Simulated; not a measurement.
# Layer-resolved density of states of Y/Pt(110)

The density of states of Y/Pt(110), projected onto the atoms of each layer (PBE, 4 × 6 k-points in the plane). Symbols along the top name the layers, the dashed line is the Fermi level. The brightest or darkest 1 % of values share one colour.

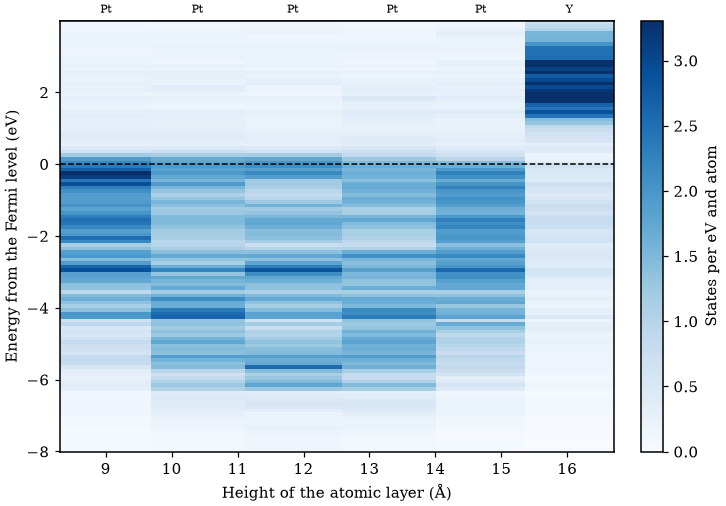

Within 1 eV of the Fermi level the Pt layer at 9.0 Å has the most states, 1.67 per eV and atom, and the Y layer at 16.0 Å (one atom a cell, where full layers have four) the fewest, 0.50. There is one Y atom to 43.5 Å² of surface. Y sits on the upper face alone. The lower face is bare. Spin–orbit coupling is left out.

Unless a measurement is named, the values are calculated.

Run time: 14 min on 8 threads of Arm Neoverse V1, shared host (relaxation of atoms and DOS, PBE, YPt20, 21 atoms, k-mesh 4×6×1, cutoff 420 eV).
